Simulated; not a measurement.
# FeCo/AlN/CuAu, plane by plane

A film of AlN between FeCo and CuAu, with empty space beyond the electrodes. The picture shows the structure after relaxing the atoms with PBE.

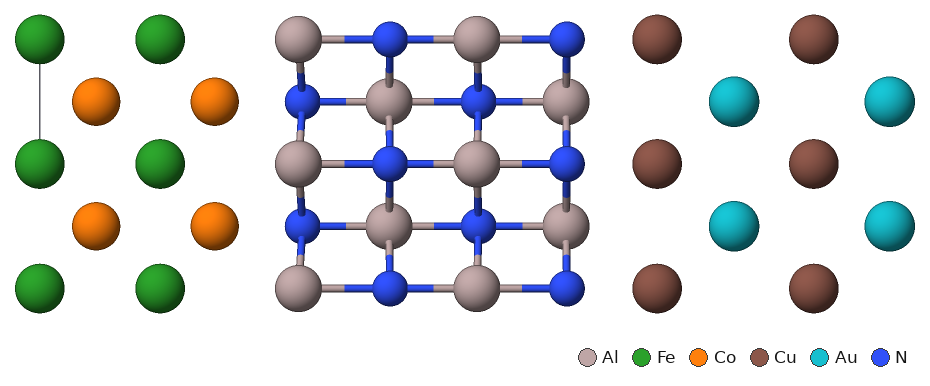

AlN has the rock-salt structure here. Left to right the picture shows four planes of FeCo, four planes that hold Al and N, and four planes of CuAu. From its first to its last plane the AlN film measures 6.14 Å. Next to it the electrodes' nearest planes stand 1.98 Å away on the left and 2.10 Å on the right. To share one net in the plane, the materials are stretched (+) or compressed (−) along the interface: FeCo by +1.3 %.

| plane | atoms | distance to the next (Å) |
| --- | --- | --- |
| 1 | 1 Fe | 1.30 |
| 2 | 1 Co | 1.48 |
| 3 | 1 Fe | 1.26 |
| 4 | 1 Co | 1.98 |
| 5 | 1 N and 1 Al | 2.06 |
| 6 | 1 N and 1 Al | 2.04 |
| 7 | 1 N and 1 Al | 2.05 |
| 8 | 1 N and 1 Al | 2.10 |
| 9 | 1 Cu | 1.78 |
| 10 | 1 Au | 1.84 |
| 11 | 1 Cu | 1.75 |
| 12 | 1 Au |  |

Run time: 2.3 min on 4 threads of Arm Neoverse V2, shared host (relaxation of atoms, PBE, spin-polarised, Al2FeCoCuAuN2, 16 atoms, k-mesh 8×8×1, cutoff 420 eV).
